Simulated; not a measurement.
**CsW3: one candidate structure**

Aim: relax CsW3 from this start, AlF3 type (R-3c, No. 167), and see where it ends.

Computed with an electronic-structure code (DFT PBE, scalar-relativistic, plane waves, PAW, unless a step's input says otherwise).

### 1 The system as given

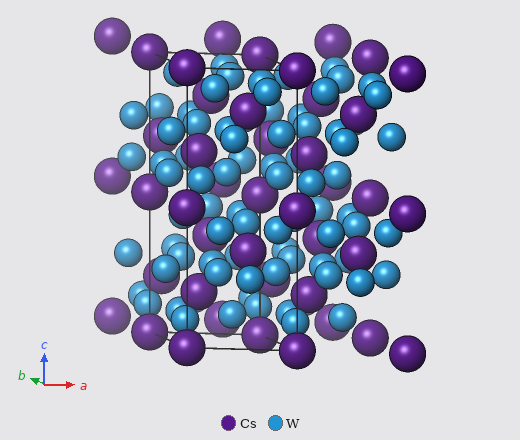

The starting structure, seen slightly off an axis (caesium purple, tungsten blue). 2×2×1 cells are drawn. Atoms on the faces are drawn again on the opposite ones. The cell drawn here is the conventional one.

As a file:

```
CELL_PARAMETERS angstrom
3.27318 1.88977 5.50838
-3.27318 1.88977 5.50838
0.00000 -3.77954 5.50838
ATOMIC_POSITIONS crystal
Cs 0.50000 0.50000 0.50000
Cs 0.00000 0.00000 0.00000
W 0.17750 0.32250 0.75000
W 0.75000 0.17750 0.32250
W 0.32250 0.75000 0.17750
W 0.82250 0.67750 0.25000
W 0.25000 0.82250 0.67750
W 0.67750 0.25000 0.82250
```

This is candidate A: AlF3 type (R-3c, No. 167).

### 2 Quick check of gap, pressure and forces (candidate A)

Contents of input.yaml:

```yaml
crystal:
  lattice:
    - [3.2731780733, 1.8897702416, 5.5083784544]
    - [-3.2731780733, 1.8897702416, 5.5083784544]
    - [0.0, -3.7795404834, 5.5083784544]
  atoms:
    - { symbol: Cs, position: [0.5, 0.5, 0.5] }
    - { symbol: Cs, position: [0.0, 0.0, 0.0] }
    - { symbol: W, position: [0.1775, 0.3225, 0.75] }
    - { symbol: W, position: [0.75, 0.1775, 0.3225] }
    - { symbol: W, position: [0.3225, 0.75, 0.1775] }
    - { symbol: W, position: [0.8225, 0.6775, 0.25] }
    - { symbol: W, position: [0.25, 0.8225, 0.6775] }
    - { symbol: W, position: [0.6775, 0.25, 0.8225] }
basis:
  ecutwfc: 420
kpoints:
  mp_grid: { grid: [3, 3, 3] }
hamiltonian:
  xc: pbe
scf:
  occupations: { method: gaussian, width: 0.1 }
  lower_state_search: "off"
output:
  forces: true
  stress: true
  eigenvalues: true
```

Started as:

```
$ dft run input.yaml --threads 1 --pin off --max-ram 2560MiB --backend cpu --events-out ev --progress --plain --runs-dir out
```

The log of the run, cut to the lines that bear on the results:

```text
[...]
SCF converged after 8 iterations
Free energy (F): -73610.113662 eV
[...]
E sigma→0 (E₀):  -73610.099100 eV
Entropy (-TS):   -0.029124 eV (-3.640 meV/atom)
Fermi energy:    12.783432 eV
[...]
--- Forces (eV/Å), atoms counted from 1 ---
  atom   1  Cs    -0.00000000    -0.00000000     0.00000000
  atom   2  Cs    -0.00000000     0.00000000     0.00000000
  atom   3  W     -1.20724705     0.00000000    -0.00000000
  atom   4  W      0.60362352    -1.04550661    -0.00000000
  atom   5  W      0.60362352     1.04550661     0.00000000
  atom   6  W      1.20724705    -0.00000000     0.00000000
  atom   7  W     -0.60362352     1.04550661     0.00000000
  atom   8  W     -0.60362352    -1.04550661    -0.00000000
[...]
--- Stress (GPa, compression-positive) ---
        8.521201      -0.000000       0.000000
       -0.000000       8.521201       0.000000
        0.000000       0.000000       7.911080
  P = ⅓ Tr σ = 8.3178 GPa (83.178 kbar)
--- Band table (eV; the first three rows and the last of 6) ---
[...]
```

It took 6.1 s on 1 thread of Arm Neoverse V2, shared host; peak memory 0.46 GiB.

The probe gives pressure 8.3 GPa, largest force 1.21 eV/Å, gap on this mesh none (metal). With stress or forces this large, a rough relaxation on a coarse mesh goes ahead of the careful one.

[end of part 1 of 4]
